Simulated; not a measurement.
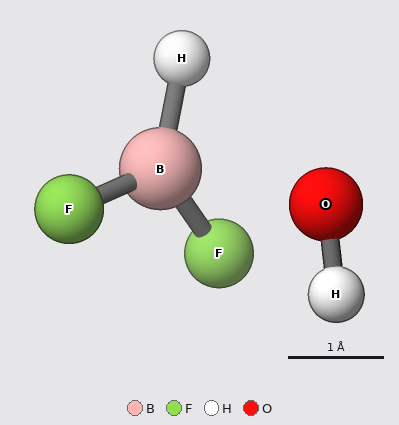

The input geometry (ball-and-stick view, seen at a tilt).

Run report: BH$_{2}$OF$_{2}$, nudged elastic band

System: BH$_{2}$OF$_{2}$, multiplicity 2.
Method: UHF/def2-SVP.

It belongs to a series of runs on one base structure; here: band between the two ends.

### Log
```
Engine: dft, aarch64-unknown-linux-gnu
Functional definition: HF
  exchange = exact_x
  correlation = 0
693 factors; integrals over basis functions are off by at most 4.9e-4 eV
mean field evaluation 1: about -8144.5674 eV, gradient 2.4e1 eV
mean field evaluation 2: about -8144.6796 eV, gradient 2.4e1 eV
mean field evaluation 4: about -8147.4019 eV, gradient 2.4e0 eV
mean field evaluation 8: about -8147.4585 eV, gradient 3.4e-1 eV
mean field evaluation 16: about -8147.4718 eV, gradient 1.8e-1 eV
mean field evaluation 32: about -8147.5447 eV, gradient 5.1e-6 eV
mean field evaluation 64: about -8146.3498 eV, gradient 1.1e1 eV
mean field evaluation 96: about -8147.4476 eV, gradient 1.9e-1 eV
mean field -8147.54468800 eV, -299.4167446799 hartree, gradient 5.1e-6 eV, S^2 0.755237; 2 other end points of the search recorded, 0 dependent functions left out
the calculation of the forces begins
reference -8147.54468800 eV, -299.4167446799 hartree; 17, 16 occupied and 49, 50 virtual orbitals, 693 factors
698 factors; integrals over basis functions are off by at most 6.8e-4 eV
mean field -8141.09340848 eV, -299.1796645305 hartree, gradient 2.3e-5 eV, S^2 0.752220; 0 other end points of the search recorded, 0 dependent functions left out
[... from here on the field's lines of each further geometry are left out, up to the last ...]
NEB iter   1: max|band force component| = 7.066e1 eV/Å  barrier→ = 20.3744 eV  barrier← = 13.9231 eV  Δτ_max = 0.2000 Å  (889 SCF iters)
NEB iter   2: max|band force component| = 9.818e0 eV/Å  barrier→ = 7.7591 eV  barrier← = 1.3078 eV  Δτ_max = 0.2000 Å  (365 SCF iters)
NEB iter   3: max|band force component| = 5.334e0 eV/Å  barrier→ = 7.1363 eV  barrier← = 0.6851 eV  Δτ_max = 0.1949 Å  (395 SCF iters)
NEB iter   4: max|band force component| = 2.833e0 eV/Å  barrier→ = 6.9115 eV  barrier← = 0.4602 eV  Δτ_max = 0.1928 Å  (345 SCF iters)
NEB iter   5: max|band force component| = 2.348e0 eV/Å  barrier→ = 6.7716 eV  barrier← = 0.3203 eV  Δτ_max = 0.1944 Å  (391 SCF iters)
NEB iter   6: max|band force component| = 1.848e0 eV/Å  barrier→ = 6.7105 eV  barrier← = 0.2592 eV  Δτ_max = 0.1999 Å  (336 SCF iters)
NEB iter   7: max|band force component| = 2.225e0 eV/Å  barrier→ = 6.6493 eV  barrier← = 0.1980 eV  Δτ_max = 0.1002 Å  (389 SCF iters)
NEB iter   8: max|band force component| = 2.597e0 eV/Å  barrier→ = 6.6170 eV  barrier← = 0.1657 eV  Δτ_max = 0.0502 Å  (397 SCF iters)
NEB iter   9: max|band force component| = 1.750e0 eV/Å  barrier→ = 6.5726 eV  barrier← = 0.1213 eV  Δτ_max = 0.0501 Å  (392 SCF iters)
NEB iter  10: max|band force component| = 1.034e0 eV/Å  barrier→ = 6.5591 eV  barrier← = 0.1078 eV  Δτ_max = 0.1017 Å  (396 SCF iters)
NEB iter  11: max|band force component| = 1.753e0 eV/Å  barrier→ = 6.5516 eV  barrier← = 0.1003 eV  Δτ_max = 0.0502 Å  (340 SCF iters)
NEB iter  12: max|band force component| = 9.885e-1 eV/Å  barrier→ = 6.5477 eV  barrier← = 0.0964 eV  Δτ_max = 0.0979 Å  (376 SCF iters)
NEB iter  13: max|band force component| = 1.391e0 eV/Å  barrier→ = 6.5425 eV  barrier← = 0.0912 eV  Δτ_max = 0.0503 Å  (403 SCF iters)
NEB iter  14: max|band force component| = 4.548e-1 eV/Å  barrier→ = 6.5416 eV  barrier← = 0.0903 eV  CI = image 4  Δτ_max = 0.0753 Å  (371 SCF iters)
NEB iter  15: max|band force component| = 4.080e-1 eV/Å  barrier→ = 6.5405 eV  barrier← = 0.0892 eV  CI = image 4  Δτ_max = 0.0993 Å  (401 SCF iters)
NEB iter  16: max|band force component| = 3.024e-1 eV/Å  barrier→ = 6.5448 eV  barrier← = 0.0935 eV  CI = image 4  Δτ_max = 0.0932 Å  (378 SCF iters)
NEB iter  17: max|band force component| = 1.457e-1 eV/Å  barrier→ = 6.5450 eV  barrier← = 0.0937 eV  CI = image 4  Δτ_max = 0.1000 Å  (361 SCF iters)
NEB iter  18: max|band force component| = 1.579e0 eV/Å  barrier→ = 6.5467 eV  barrier← = 0.0955 eV  CI = image 4  Δτ_max = 0.0503 Å  (403 SCF iters)
NEB iter  19: max|band force component| = 6.366e-1 eV/Å  barrier→ = 6.5476 eV  barrier← = 0.0964 eV  CI = image 4  Δτ_max = 0.0991 Å  (376 SCF iters)
NEB iter  20: max|band force component| = 1.396e0 eV/Å  barrier→ = 6.5487 eV  barrier← = 0.0974 eV  CI = image 4  Δτ_max = 0.0497 Å  (415 SCF iters)
NEB iter  21: max|band force component| = 6.539e-1 eV/Å  barrier→ = 6.5497 eV  barrier← = 0.0984 eV  CI = image 4  Δτ_max = 0.0313 Å  (404 SCF iters)
NEB iter  22: max|band force component| = 2.529e-1 eV/Å  barrier→ = 6.5502 eV  barrier← = 0.0990 eV  CI = image 4  Δτ_max = 0.0283 Å  (381 SCF iters)
NEB iter  23: max|band force component| = 1.788e-1 eV/Å  barrier→ = 6.5507 eV  barrier← = 0.0994 eV  CI = image 4  Δτ_max = 0.0168 Å  (379 SCF iters)
NEB iter  24: max|band force component| = 1.549e-1 eV/Å  barrier→ = 6.5507 eV  barrier← = 0.0994 eV  CI = image 4  Δτ_max = 0.0983 Å  (391 SCF iters)
NEB iter  25: max|band force component| = 3.923e-1 eV/Å  barrier→ = 6.5523 eV  barrier← = 0.1011 eV  CI = image 4  Δτ_max = 0.0500 Å  (384 SCF iters)
NEB iter  26: max|band force component| = 2.613e-1 eV/Å  barrier→ = 6.5525 eV  barrier← = 0.1013 eV  CI = image 4  Δτ_max = 0.0499 Å  (386 SCF iters)
NEB iter  27: max|band force component| = 1.727e-1 eV/Å  barrier→ = 6.5530 eV  barrier← = 0.1017 eV  CI = image 4  Δτ_max = 0.0497 Å  (388 SCF iters)
the calculation of the forces begins
reference -8141.01571738 eV, -299.1768094351 hartree; 17, 16 occupied and 49, 50 virtual orbitals, 697 factors
698 factors; integrals over basis functions are off by at most 7.3e-4 eV
mean field -8140.99185238 eV, -299.1759324124 hartree, gradient 2.5e-5 eV, S^2 0.752389; 1 other end points of the search recorded, 0 dependent functions left out
the calculation of the forces begins
reference -8140.99185238 eV, -299.1759324124 hartree; 17, 16 occupied and 49, 50 virtual orbitals, 698 factors
NEB iter  28: max|band force component| = 4.988e-2 eV/Å  barrier→ = 6.5528 eV  barrier← = 0.1016 eV  CI = image 4  Δτ_max = 0.0000 Å  (1281 SCF iters)
```

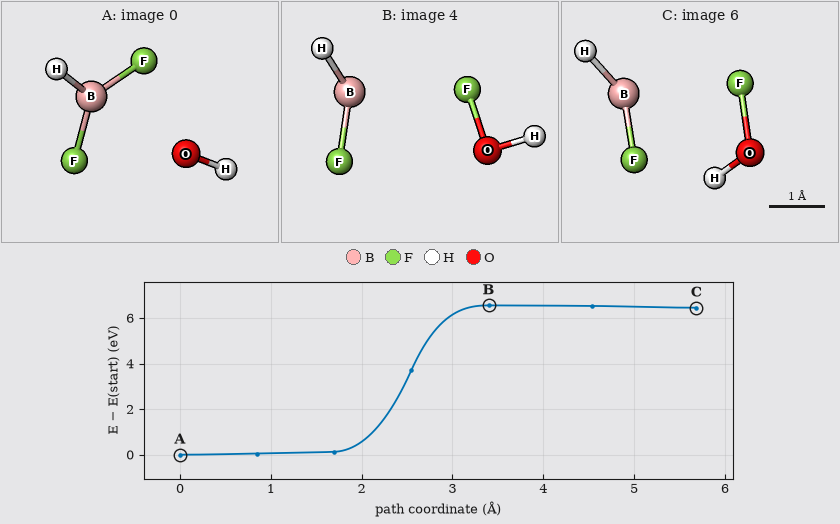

Images of the last band (counted from 0; ball-and-stick, seen at a tilt) above the energy along the path; the line is a cubic interpolation that uses the forces. The highest image is number 4, 6.553 eV above the start and 0.102 eV above the end (the climbing image); the end lies 6.451 eV above the start. The path is 5.69 Å long. The band converged in 28 iterations.

```
Total energy: -8140.99185238 eV, -299.1759324124 hartree
Atom 0 at    -0.185170    -0.050589    -0.769393 Å, force    -0.010864     0.001471     0.022454 eV/Å
Atom 1 at     0.107544    -0.864441     2.027888 Å, force     0.003044    -0.002251    -0.018118 eV/Å
Atom 2 at     1.014971    -0.093628    -0.757390 Å, force     0.004330     0.007852    -0.009302 eV/Å
Atom 3 at    -0.837494     1.028433    -0.457232 Å, force     0.008727    -0.007178    -0.004890 eV/Å
Atom 4 at    -0.347479    -0.088500     3.054299 Å, force     0.002890    -0.038675     0.024775 eV/Å
Atom 5 at    -0.379371    -0.732371     3.753926 Å, force    -0.008127     0.038781    -0.014919 eV/Å
Dipole moment:     0.051010    -0.274380     0.457596 e Å
this run last wrote the band of iteration 28 to [file]
```

### The last band as extended XYZ (Å, eV, eV/Å)
```
6
Properties=species:S:1:pos:R:3:forces:R:3 image=0 energy=-8147.54469
B    -0.0262   -0.1996    0.2436   -0.0012  -0.0021  -0.0010
F    -0.2689   -1.4589    0.5123    0.0021   0.0055  -0.0018
H     1.0689    0.1703   -0.0280   -0.0017  -0.0011   0.0014
F    -1.0548    0.6050    0.1615    0.0013  -0.0028   0.0027
O     0.1953    0.2613    2.7688   -0.0049  -0.0062   0.0021
H    -0.5413   -0.1792    3.1938    0.0043   0.0066  -0.0034
6
Properties=species:S:1:pos:R:3:forces:R:3 image=1 energy=-8147.49266
B    -0.0306   -0.1602    0.0972   -0.0514   0.0005   0.0670
F    -0.2931   -1.2454    0.7816   -0.0242  -0.0200  -0.0383
H     1.0514    0.0294   -0.3506    0.0560   0.0222   0.0198
F    -1.0065    0.6764   -0.1121   -0.0012  -0.0233   0.0151
O     0.0148    0.3887    3.2119    0.0344   0.0372  -0.0385
H    -0.3632   -0.4899    3.2241   -0.0135  -0.0166  -0.0251
6
Properties=species:S:1:pos:R:3:forces:R:3 image=2 energy=-8147.41800
B     0.0030   -0.1197   -0.0546    0.0501  -0.0242   0.0734
F    -0.1185   -0.9337    0.9639   -0.0595  -0.0110  -0.1455
H     0.9300   -0.2093   -0.7925    0.0242   0.0030   0.0061
F    -0.9236    0.7731   -0.2455   -0.0302  -0.0376   0.0516
O    -0.1960    0.3088    3.5842    0.0091   0.0299   0.0898
H    -0.3219   -0.6203    3.3965    0.0063   0.0399  -0.0754
6
Properties=species:S:1:pos:R:3:forces:R:3 image=3 energy=-8143.84297
B    -0.0710   -0.0957   -0.2675    1.6444   0.3655   6.2190
F     0.1237   -0.7361    1.4316   -0.6660   0.8839  -7.6405
H     0.9763   -0.1317   -0.8071   -0.2179  -0.9166  -0.5211
F    -0.9698    0.7899   -0.4690   -0.2105  -1.3386   0.2383
O    -0.3902    0.0689    3.2046   -0.6811   1.4001   1.8825
H    -0.2961   -0.6964    3.7596    0.1311  -0.3943  -0.1782
6
Properties=species:S:1:pos:R:3:forces:R:3 image=4 energy=-8140.99185
B    -0.1852   -0.0506   -0.7694   -0.0109   0.0015   0.0225
F     0.1075   -0.8644    2.0279    0.0030  -0.0023  -0.0181
H     1.0150   -0.0936   -0.7574    0.0043   0.0079  -0.0093
F    -0.8375    1.0284   -0.4572    0.0087  -0.0072  -0.0049
O    -0.3475   -0.0885    3.0543    0.0029  -0.0387   0.0248
H    -0.3794   -0.7324    3.7539   -0.0081   0.0388  -0.0149
6
Properties=species:S:1:pos:R:3:forces:R:3 image=5 energy=-8141.01572
B    -0.1744    0.0330   -0.6077   -0.0025  -0.0091   0.0045
F     0.1051   -1.2040    1.9382    0.0026  -0.0058   0.0064
H     1.0188    0.1100   -0.7128    0.0000   0.0129   0.0028
F    -0.8713    0.9366    0.0182    0.0007  -0.0064   0.0141
O     0.1117   -0.3546    3.0071    0.0084  -0.0166  -0.0116
H    -0.8169   -0.3220    3.2091   -0.0091   0.0250  -0.0162
6
Properties=species:S:1:pos:R:3:forces:R:3 image=6 energy=-8141.09341
B    -0.2328    0.1709   -0.4392    0.0022   0.0027   0.0035
F     0.2193   -1.4298    1.9490   -0.0005   0.0005   0.0027
H     0.9284    0.1977   -0.7341   -0.0022  -0.0009  -0.0006
F    -0.6931    0.8672    0.5734   -0.0002  -0.0011  -0.0035
O    -0.2661   -0.6857    2.9876   -0.0003   0.0024  -0.0060
H    -0.5827    0.0786    2.5153    0.0010  -0.0036   0.0038
```

This output came from the following input.

### The input
```yaml
crystal:
  periodic: [false, false, false]
  atoms:
    - { symbol: B, position_ang: [-0.026163, -0.199576, 0.243573] }
    - { symbol: F, position_ang: [-0.268936, -1.458919, 0.512344] }
    - { symbol: H, position_ang: [1.068854, 0.170293, -0.027987] }
    - { symbol: F, position_ang: [-1.054754, 0.605042, 0.161536] }
    - { symbol: O, position_ang: [0.195339, 0.261293, 2.76881] }
    - { symbol: H, position_ang: [-0.54134, -0.179231, 3.193823] }
magnetization:
  spin_polarized: true
  initial_magnetization: 1
basis:
  gaussian: { orbitals: def2-SVP }
hamiltonian:
  xc: hf
neb:
  order_check: false
  images: 5
  f_tol: 0.05
  max_iterations: 60
  final_atoms:
    - { symbol: B, position_ang: [-0.23275549, 0.17086032, -0.43916167] }
    - { symbol: F, position_ang: [0.21926534, -1.42975607, 1.94899859] }
    - { symbol: H, position_ang: [0.92840602, 0.19771705, -0.73405307] }
    - { symbol: F, position_ang: [-0.69312695, 0.86722928, 0.5733821] }
    - { symbol: O, position_ang: [-0.26611479, -0.68570175, 2.98761774] }
    - { symbol: H, position_ang: [-0.58267413, 0.07855317, 2.51531531] }
  initial_path:
    images:
      - { positions_ang: [[-0.026163, -0.199576, 0.243573], [-0.268936, -1.458919, 0.512344], [1.068854, 0.170293, -0.027987], [-1.054754, 0.605042, 0.161536], [0.195339, 0.261293, 2.76881], [-0.54134, -0.179231, 3.193823]] }
      - { positions_ang: [[-0.02242618, -0.13254546, 0.16201806], [-0.1586095, -0.99417161, 0.86343645], [1.01769924, -0.00111854, -0.237877], [-1.07373168, 0.55015229, -0.08898803], [0.17591862, 0.13113438, 2.87667942], [-0.56585051, -0.35454905, 3.27683011]] }
      - { positions_ang: [[-0.01868935, -0.06551493, 0.08046312], [-0.048283, -0.52942423, 1.2145289], [0.96654449, -0.17253007, -0.44776701], [-1.09270935, 0.49526257, -0.33951207], [0.15649824, 0.00097576, 2.98454884], [-0.59036103, -0.52986711, 3.35983721]] }
      - { positions_ang: [[-0.01495253, 0.00151561, -0.00109183], [0.06204351, -0.06467684, 1.56562135], [0.91538973, -0.34394161, -0.65765701], [-1.11168703, 0.44037286, -0.5900361], [0.13707786, -0.12918285, 3.09241826], [-0.61487154, -0.70518516, 3.44284432]] }
      - { positions_ang: [[-0.08755352, 0.05796384, -0.14711511], [0.11445079, -0.51970325, 1.69341376], [0.91972849, -0.16338872, -0.68312236], [-0.972167, 0.58265833, -0.20223004], [0.00268031, -0.31468915, 3.05748476], [-0.60413907, -0.44393905, 3.13366799]] }
      - { positions_ang: [[-0.1601545, 0.11441208, -0.29313839], [0.16685806, -0.97472966, 1.82120618], [0.92406725, 0.01716416, -0.70858771], [-0.83264698, 0.7249438, 0.18557603], [-0.13171724, -0.50019545, 3.02255125], [-0.5934066, -0.18269294, 2.82449165]] }
      - { positions_ang: [[-0.23275549, 0.17086032, -0.43916167], [0.21926534, -1.42975607, 1.94899859], [0.92840602, 0.19771705, -0.73405307], [-0.69312695, 0.86722928, 0.5733821], [-0.26611479, -0.68570175, 2.98761774], [-0.58267413, 0.07855317, 2.51531531]] }
```

Command:
```bash
dft run input.yaml --threads 1 --pin off --max-ram 2048MiB --backend cpu --events-out ev --progress --plain --runs-dir out
```

### Results in brief

- outcome: converged
- highest image above the start: 6.553 eV
- highest image above the end: 0.102 eV
- hardware: 1 thread of Arm Neoverse V1, 24 GiB of memory available, shared host
- wall time: 2.5 min
- peak memory: 0.15 GiB

### Notes

Whether the highest image is a saddle point, and of what order, was not checked.
